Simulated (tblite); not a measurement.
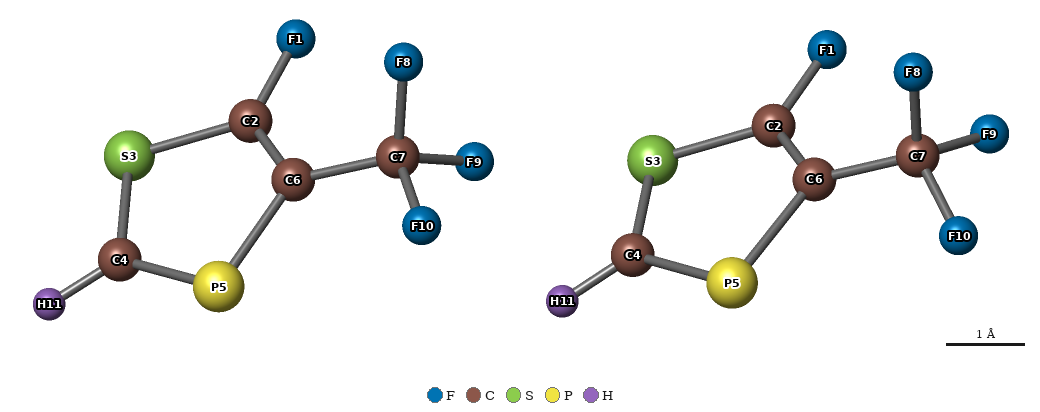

Two geometries of C4HF4PS, drawn at one scale. One is the start of a relaxation, the other its converged end. Style: ball-and-stick. Shown from a free direction.

Computed with GFN2-xTB geometry optimisation, gas phase (tblite 0.8.0). 

Which geometry has the lower energy?

The left one is the relaxed one. The atom that moves furthest after the best rigid fit is F9 (0.36 Å). By element the largest moves are F 0.36 Å, P 0.20 Å, S 0.13 Å, H 0.12 Å, C 0.11 Å. Near-neighbour distances that change, for instance: C4–P5 1.834 → 1.705 Å, P5–C6 1.863 → 1.777 Å, C2–C6 1.387 → 1.362 Å, C7–F10 1.366 → 1.342 Å. Bond angles that change, for instance: P5–C4–H11 118.1° → 124.1°, S3–C4–H11 121.4° → 115.9°, F1–C2–C6 121.2° → 124.6°. Groups turn about C6–C7 by about 20°. After 55 geometry steps the energy has fallen by 0.409 eV.

Cost: the GFN2-xTB geometry optimisation behind this (11 atoms in its input) took 0.41 s on one thread of Arm Neoverse V1, with a peak memory of 0.18 GiB. The host was shared with other jobs.
